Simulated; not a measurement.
# Where in k electrons pass: Ir(111) / one layer of Os(0001) / Ir(111)

Electrons pass Ir(111) / one layer of Os(0001) / Ir(111) along the stacking direction (LDA). Each point is one wave vector in the plane, which is kept on the way through; one spin is counted, at 0.01 eV from the Fermi level. The mesh has 30 × 30 points. All parts share one lattice in the plane, so those that would have another are stretched or squeezed there. The atoms stand where they were built, without relaxation. Spin–orbit coupling is left out.

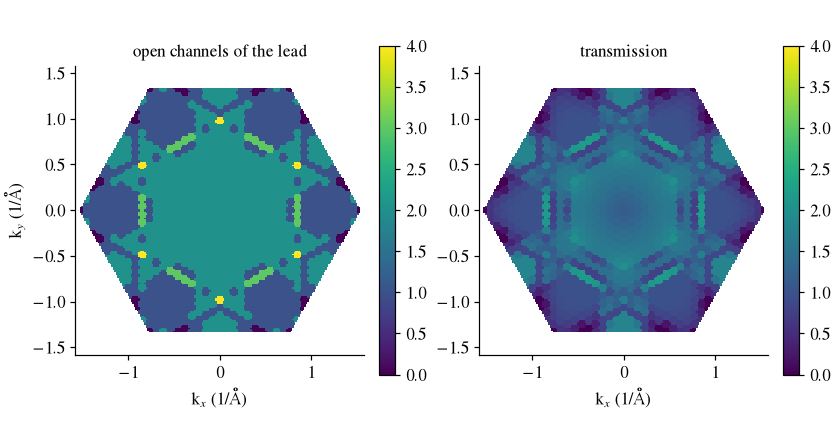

Averaged over the zone the lead offers 1.59 channels a cell and 1.2 pass, 74 %.

Values given without a source come from calculations.

Measured cost: 1.7 min on 4 threads of Arm Neoverse V1, shared host (SCF and transmission, LDA, Ir8Os, 9 atoms, k-mesh 16×16×2, cutoff 420 eV).
